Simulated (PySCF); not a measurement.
Single-point calculation of GeH₂Cl₂

System: GeH₂Cl₂, SMILES [Cl][GeH2][Cl].
Method: MP2/def2-TZVP, RHF (PySCF 2.14.0).

The geometry comes from this level: PBE0-D4/def2-TZVP.

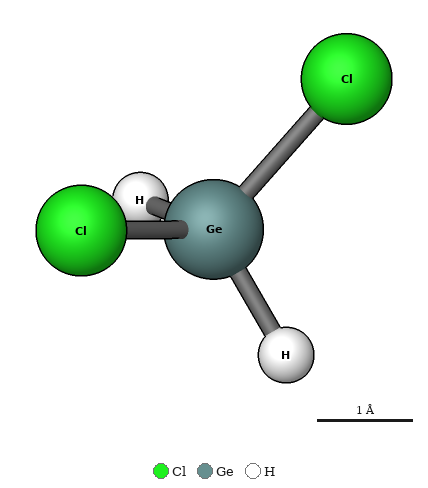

*The structure as given in the input (ball-and-stick view, seen at a tilt). Sticks mark near contacts.*

Bond lengths as drawn: Cl–Ge 2.14 Å and Ge–H 1.53 Å.

**Input file (run.py)**
```python
# [Cl][GeH2][Cl]
from pyscf import gto, mp

mol = gto.M(
    atom='''
Cl      -1.771500      -0.157700       0.977200
Ge       0.027400       0.080300      -0.156400
Cl       1.579400      -1.030200       0.811000
H       -0.198900      -0.525000      -1.541400
H        0.413600       1.558900      -0.131900
''',
    verbose=4,
    basis='def2-tzvp',
    charge=0,
    max_memory=1860,
    spin=0,
)

hf = mol.RHF()
hf.conv_tol = 1e-10
hf.kernel()
if not hf.converged:
    hf = hf.newton().run(hf.mo_coeff, hf.mo_occ)

pt = mp.MP2(hf, frozen=19).run()
e_final = pt.e_tot
print(f'total energy: {e_final:.8f} hartree')
```

Machine: 1 thread of Arm Neoverse V1, 24 GiB of memory available, shared host.

Launch command:
```bash
OMP_NUM_THREADS=1 python run.py
```

**What the program printed**
```
PySCF version 2.14.0

[INPUT] num. atoms = 5
[INPUT] num. electrons = 68
[INPUT] charge = 0
[INPUT] spin (= nelec alpha-beta = 2S) = 0
[INPUT] symmetry False subgroup None
[INPUT] Mole.unit = angstrom
[INPUT] Symbol           X                Y                Z      unit          X                Y                Z       unit  Magmom
[INPUT]  1 Cl    -1.771500000000  -0.157700000000   0.977200000000 AA   -3.347649829667  -0.298009809844   1.846640368925 Bohr   0.0
[INPUT]  2 Ge     0.027400000000   0.080300000000  -0.156400000000 AA    0.051778495813   0.151745007803  -0.295553165882 Bohr   0.0
[INPUT]  3 Cl     1.579400000000  -1.030200000000   0.811000000000 AA    2.984633441138  -1.946795853527   1.532567887022 Bohr   0.0
[INPUT]  4 H     -0.198900000000  -0.525000000000  -1.541400000000 AA   -0.375866526176  -0.992106215397  -2.912823848405 Bohr   0.0
[INPUT]  5 H      0.413600000000   1.558900000000  -0.131900000000 AA    0.781590725120   2.945894055584  -0.249254875830 Bohr   0.0

nuclear repulsion = 347.600220625471
number of shells = 50
number of NR pGTOs = 242
number of NR cGTOs = 134
basis = def2-tzvp
ecp = {}

******** <class 'pyscf.scf.hf.RHF'> ********
method = RHF
initial guess = minao
damping factor = 0
level_shift factor = 0
DIIS = <class 'pyscf.scf.diis.CDIIS'>
diis_start_cycle = 1
diis_space = 8
diis_damp = 0
SCF conv_tol = 1e-10
SCF conv_tol_grad = None
SCF max_cycles = 50
direct_scf = True
direct_scf_tol = 1e-13
Set gradient conv threshold to 1e-05
Initial guess from minao.
init E= -2995.07989513581
  HOMO = -0.350270833168643  LUMO = 0.041764121990564  gap/eV = 10.66781
cycle= 1 E= -2995.57828194659  delta_E= -0.498  |g|= 0.524  |ddm|= 1.71
  HOMO = -0.446275687045217  LUMO = 0.0655767609356401  gap/eV = 13.92821
cycle= 2 E= -2995.62686904031  delta_E= -0.0486  |g|= 0.38  |ddm|= 0.578
  HOMO = -0.452075380011418  LUMO = 0.101463396264361  gap/eV = 15.06256
cycle= 3 E= -2995.64495799551  delta_E= -0.0181  |g|= 0.0359  |ddm|= 0.195
  HOMO = -0.450975585461276  LUMO = 0.111305900853117  gap/eV = 15.30046
cycle= 4 E= -2995.6455231156  delta_E= -0.000565  |g|= 0.0153  |ddm|= 0.0544
  HOMO = -0.451040041639115  LUMO = 0.111491626838665  gap/eV = 15.30727
cycle= 5 E= -2995.64560752442  delta_E= -8.44e-05  |g|= 0.00374  |ddm|= 0.0175
  HOMO = -0.451214035560855  LUMO = 0.111556276867726  gap/eV = 15.31376
cycle= 6 E= -2995.6456159809  delta_E= -8.46e-06  |g|= 0.0011  |ddm|= 0.00589
  HOMO = -0.451299712559692  LUMO = 0.111534182653266  gap/eV = 15.31549
cycle= 7 E= -2995.6456171228  delta_E= -1.14e-06  |g|= 0.000274  |ddm|= 0.00226
  HOMO = -0.45127616961705  LUMO = 0.111577020592366  gap/eV = 15.31602
cycle= 8 E= -2995.64561718317  delta_E= -6.04e-08  |g|= 6.64e-05  |ddm|= 0.000544
  HOMO = -0.451281584834683  LUMO = 0.111573981688503  gap/eV = 15.31608
cycle= 9 E= -2995.64561718518  delta_E= -2.01e-09  |g|= 1.37e-05  |ddm|= 9.78e-05
  HOMO = -0.451281330917278  LUMO = 0.111574030746233  gap/eV = 15.31607
cycle= 10 E= -2995.64561718528  delta_E= -1.07e-10  |g|= 2.81e-06  |ddm|= 2.42e-05
  HOMO = -0.451281511651858  LUMO = 0.111573930356137  gap/eV = 15.31608
cycle= 11 E= -2995.64561718529  delta_E= -4.09e-12  |g|= 8.87e-07  |ddm|= 4.98e-06
  HOMO = -0.451281503674528  LUMO = 0.111573903832325  gap/eV = 15.31608
```

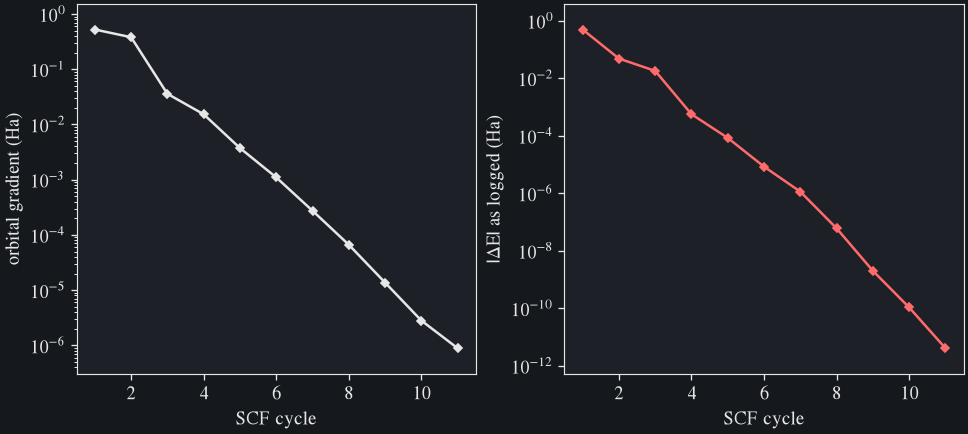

*Convergence of the self-consistent field: orbital gradient and size of the energy change against the SCF cycle.*

The residual falls at every step.

```
Extra cycle  E= -2995.6456171853  delta_E= -8.64e-12  |g|= 4.9e-07  |ddm|= 1.01e-06
converged SCF energy = -2995.6456171853

******** <class 'pyscf.mp.mp2.RMP2'> ********
nocc = 15, nmo = 115
frozen orbitals 19
E(RMP2) = -2996.26286389867  E_corr = -0.61724671337415
E(SCS-RMP2) = -2996.24267694464  E_corr = -0.597059759339098
E_corr(same-spin) = -0.165734188511402
E_corr(oppo-spin) = -0.451512524862748
total energy: -2996.26286390 hartree
```

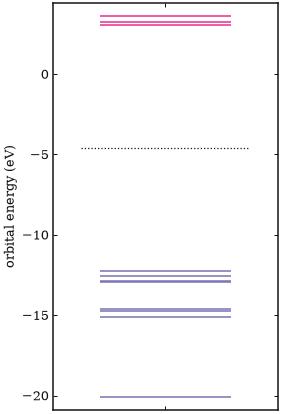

*Orbital energies near the frontier (SCF reference); the dotted line parts filled from empty levels, and levels within 0.02 eV of each other stand side by side.*

Highest filled −12.28 eV, lowest empty 3.04 eV, 15.32 eV apart.

**Key numbers**

| quantity | value |
| --- | --- |
| outcome | converged |
| total energy | −2996.262864 hartree |
| SCF energy | −2995.645617 hartree |
| correlation energy | −0.617247 hartree |
| basis functions | 134 |
| HOMO of the SCF reference | −12.28 eV |
| LUMO of the SCF reference | 3.04 eV |
| wall time | 7.5 s |
| peak memory | 0.54 GiB |
